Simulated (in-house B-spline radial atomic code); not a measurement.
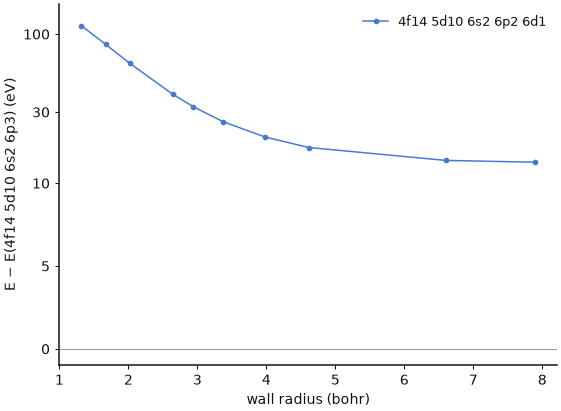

At²⁺ (Z = 85, 83 electrons) in the configuration [Xe] 4f14 5d10 6s2 6p3 (open shells shared over both j by 2j + 1). It is put inside a hard spherical wall of varying radius. Computed with an in-house B-spline radial code: Dirac-Hartree-Fock, average of configuration, Fermi nucleus, hard spherical wall, basis-set limit. The plot shows the energy of another filling against the starting one at the same radius, on a scale that is linear within ±10 eV and logarithmic beyond.

Which of the fillings is lower at each radius?

Against 4f14 5d10 6s2 6p3: 4f14 5d10 6s2 6p2 6d1 lies 13.8 eV above it at 7.89 bohr and never crosses it, ending at 113.8 eV at 1.32 bohr. At the tightest wall the lowest of the fillings run is 4f14 5d10 6s2 6p3; others weren't tried.

Cost: 20 timed runs behind this needed 0.73 to 1.2 s of wall time each (median 0.89 s), on one thread (processor not recorded).
